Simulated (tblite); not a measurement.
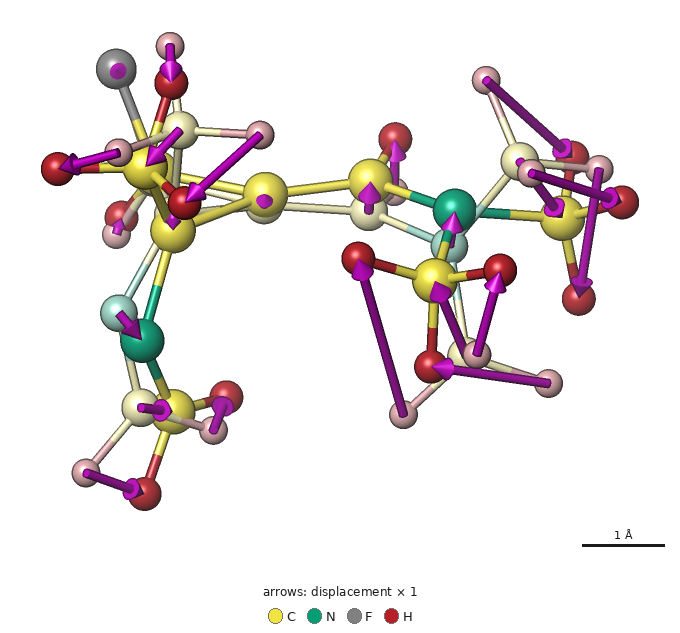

This is a relaxation of C₈H₁₃FN₂. The starting structure is drawn faded, the final one solid; purple arrows show the displacements, at their true length. The two geometries are superimposed by the best rigid fit.

Style: ball-and-stick. Shown face on.

Computed with tblite 0.8.0, GFN2-xTB geometry optimisation, gas phase. 

Which element moves most?

Answer. Hydrogen: up to 2.60 Å, against 1.36 Å for carbon.

Describe the change and its energy.

Answer. Over 155 geometry steps the energy falls by 1.264 eV. An H atom moves most after the best rigid fit: 2.60 Å. Largest moves by element: H 2.60 Å, C 1.36 Å, N 0.48 Å, F 0.23 Å. Among the contacts that change: C–N 1.419 → 1.367 Å, C–H 1.127 → 1.090 Å, C–N 1.474 → 1.441 Å, C–C 1.473 → 1.453 Å. Bond angles that change, for instance: N–C–C 120.3° → 111.7°, C–N–C 131.1° → 122.5°, N–C–C 110.2° → 118.6°. Among other motions, torsion angles change about C–C by about 40°, C–N by about 25°. The run took 0.97 s on 2 threads of AMD EPYC 9R45 96-Core Processor, on a shared host.
